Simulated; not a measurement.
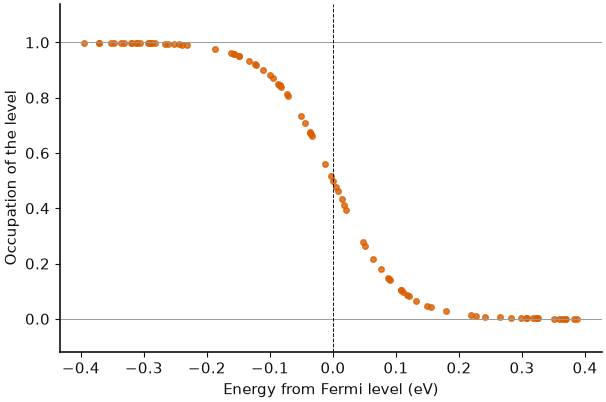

Occupations of the one-electron levels of the k mesh against their energy, from a run on HfH, space group Fm-3m, 2 atoms in the cell, with the program.

> Name the smearing function and its width.

Fermi-Dirac smearing with a width of 0.05 eV. The occupations stay between 0 and 1 and have long exponential tails; the slope at the Fermi level is 1/(4 × width).

Time and hardware: the run behind this (2 atoms in its input) took 24 s (wall time) on one thread of Arm Neoverse V1. The host was shared with other jobs. The program was a development build.
